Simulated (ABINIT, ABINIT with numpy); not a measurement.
# Zero-point renormalisation of the gap of YP (invented, zincblende type) by perturbation theory, part 3 of 3

Wanted: Fan–Migdal and Debye–Waller terms at the band edges of YP (invented, zincblende type), and their convergence with the wavevector mesh. The cell was relaxed beforehand at this level; its volume lies 27.6 % under that of the starting entry.

ABINIT 10.8.3; DFT PBEsol, scalar-relativistic, plane waves, PseudoDojo norm-conserving pseudopotentials.

So far. Step 10 (The electron–phonon self-energy, k-mesh 24×24×24, fine …): On the mass shell the zero-point shift moves by +0 meV from the mesh before. Step 12 (Self-energy, k-mesh 32×32×32, fine mesh 32×32×32): On the mass shell the zero-point shift moves by -2 meV from the mesh before. The relaxed cell has a = 6.222 Å (conventional setting).

## 13. Self-energy on 32×32×32, no Fröhlich term, k-mesh 32×32×32, fine mesh 32×32×32 (continued)

Bands 1 to 8 are filled; E_QP and Z are left blank where the level sits near a pole and the linearised equation fails. Self energy, by row:

| T (K) | k1 | k2 | k3 | band | E_KS (eV) | E_QP (eV) | E_QP - E_KS (eV) | Re Sigma(E_KS) (eV) | Im Sigma(E_KS) (eV) | Z | Fan-Migdal (eV) | Debye-Waller (eV) |
| --- | --- | --- | --- | --- | --- | --- | --- | --- | --- | --- | --- | --- |
| 0 | 0.5 | 0.5 | 0 | 7 | 3.657 | 3.69 | 0.033 | 0.048 | -0.006 | 0.683 | -0.228 | 0.276 |
| 0 | 0.5 | 0.5 | 0 | 8 | 3.657 | 3.69 | 0.033 | 0.048 | -0.006 | 0.683 | -0.228 | 0.276 |
| 0 | 0.5 | 0.5 | 0 | 9 | 5.173 | 5.142 | -0.03 | -0.048 | -0.008 | 0.632 | -0.173 | 0.124 |
| 300 | 0.5 | 0.5 | 0 | 7 | 3.657 | - | - | 0.222 | -0.074 | - | -3.206 | 3.428 |
| 300 | 0.5 | 0.5 | 0 | 8 | 3.657 | - | - | 0.222 | -0.074 | - | -3.206 | 3.428 |
| 300 | 0.5 | 0.5 | 0 | 9 | 5.173 | - | - | -0.167 | -0.121 | - | -2.075 | 1.908 |
| 600 | 0.5 | 0.5 | 0 | 7 | 3.657 | - | - | 0.423 | -0.16 | - | -6.39 | 6.813 |
| 600 | 0.5 | 0.5 | 0 | 8 | 3.657 | - | - | 0.423 | -0.16 | - | -6.39 | 6.813 |
| 600 | 0.5 | 0.5 | 0 | 9 | 5.173 | - | - | -0.302 | -0.253 | - | -4.106 | 3.804 |

Non-adiabatic Allen-Heine-Cardona theory, fixed cell. The shift of the fundamental gap, on the mass shell by temperature:

```
temperature (K)  shift of the fundamental gap, on the mass shell (meV)
              0                                                    -96
            100                                                   -176
            200                                                   -280
            300                                                   -389
            400                                                   -499
            500                                                   -612
            600                                                   -725
            700                                                   -838
            800                                                   -951
```

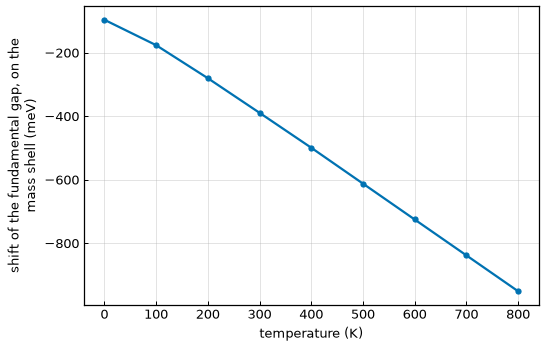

Shift of the fundamental gap, on the mass shell, plotted against temperature.

This run: without the analytic Froehlich term at the zone centre.

The two runs compared:

```
                                      quantity  this run  reference run on the same mesh  difference
      zero-point shift on the mass shell (meV)       -96                            -110          14
   valence shift (meV, on the mass shell, 0 K)        48                              55          -7
conduction shift (meV, on the mass shell, 0 K)       -48                             -55           7
                      gap shift at 300 K (meV)      -389                            -402          13
```

The two runs differ clearly in the zero-point shift on the mass shell: -96 meV against -110 meV.

## 14. Convergence with the mesh

This step: DFT PBEsol, scalar-relativistic, plane waves, PseudoDojo norm-conserving pseudopotentials (ABINIT with numpy post-processing).

Hardware: a CPU of Arm Neoverse V1, shared host.

Fundamental gap on each mesh; potentials interpolated from the coarse mesh. Series, by row:

```
mesh of the sum  Kohn-Sham gap (eV)  zero-point shift, linearised quasiparticle equation (meV)  zero-point shift on the mass shell (meV)  the same without the Froehlich term at the zone centre (meV)  shift at 300 K on the mass shell (meV)  CPU time with the phonons (s)
          4x4x4               1.516                                                       -127                                      -154                                                           -49                                    -229                           3060
          8x8x8               1.516                                                        -90                                      -112                                                           -59                                    -235                           3170
       16x16x16               1.516                                                        -77                                      -108                                                           -81                                    -380                           3749
       24x24x24               1.516                                                        -73                                      -108                                                           -92                                    -390                           5083
       32x32x32               1.516                                                        -72                                      -110                                                           -96                                    -402                           7546
```

## 15. Outcome

```json
{
  "Kohn–Sham gap": "1.52 eV",
  "zero-point shift of the gap, 4×4×4 wavevectors": "-154 meV on the mass shell, -127 meV linearised",
  "zero-point shift of the gap, 8×8×8 wavevectors": "-112 meV on the mass shell, -90 meV linearised",
  "zero-point shift of the gap, 16×16×16 wavevectors": "-108 meV on the mass shell, -77 meV linearised",
  "zero-point shift of the gap, 24×24×24 wavevectors": "-108 meV on the mass shell, -73 meV linearised",
  "zero-point shift of the gap, 32×32×32 wavevectors": "-110 meV on the mass shell, -72 meV linearised",
  "shift at 300 K, densest mesh": "-402 meV"
}
```

What this shows: Zero-point motion shifts the gap of YP (invented, zincblende type) by -110 meV on the densest mesh, 7 % of the Kohn–Sham gap, and heating to 300 K adds -292 meV. The cell is of space group F-43m. On the densest mesh the valence top moves by +55 meV and the conduction bottom by -55 meV at 0 K. The last refinement of the mesh changed the shift by -2 meV, which is small against the shift. A quasiparticle weight far from one shows that the linearised equation is unreliable here; the on-shell value is the steadier one. The Fröhlich pole makes the plain sum converge as a + b/N at large N. The last two meshes, N = 24 and 32, extrapolate to a = -108 meV, against -110 meV with the analytic term on the densest mesh; coarser meshes do not yet follow the law. Without the analytic Fröhlich term at the zone centre the densest mesh gives -96 meV against -110 meV with it. The difference is the size of the analytic term on this mesh. Thermal expansion and anharmonic terms are left out, and cutoffs and meshes are modest. On the mass shell means the self-energy taken at the Kohn–Sham level; linearised means that value times the weight Z. Spin–orbit coupling is left out, which can shift and split bands of the heavier elements. The structure was built on a prototype and is not known to exist; its stability against other structures was not tested.

[Launcher and loader lines and one remark on files are left out of these logs.]

[Logs are printed without paths, hosts, clocks, repeated set-up lines and the standing remarks that a program may print on its own settings, such as how far it seeks lower states.]

[Hosts, paths, dates, database ids (printed as entryN), source tags and the programs' standing remarks are cut or masked in the printed files.]
